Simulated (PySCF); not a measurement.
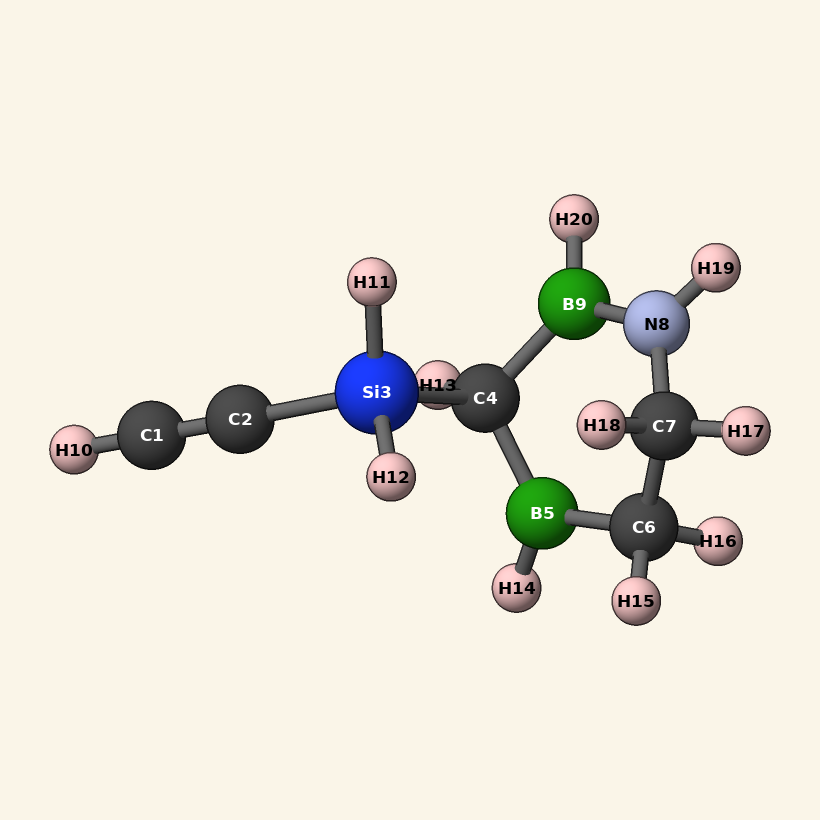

Computed geometry: GFN2-xTB optimisation. No frequency run is at hand to confirm it as a minimum. Method: GIAO PBE0/pcSseg-1 NMR shielding, non-relativistic, gas phase (PySCF 2.14.0). Principal shieldings σ11 ≤ σ22 ≤ σ33, span Ω = σ33 − σ11, skew κ = 3(σiso − σ22)/Ω.

Give the shielding tensors of the N atoms.

```tsv
atom	σ11	σ22	σ33	σiso	Ω	κ
N8	26.1	162.8	208.2	132.4	182.0	−0.50
```

Shieldings and span in ppm.

The geometry is semi-empirical. Around B, Si such bond lengths and angles can be off by a tenth of an ångström or more and by several degrees, and values that hang on the shape move with them.

Cost: the PBE0/pcSseg-1 NMR shielding run behind this (20 atoms in its input) took 57 s of wall time on one thread of Arm Neoverse V1, with a peak memory of 1 GiB. The host was shared with other jobs, which can slow a run.
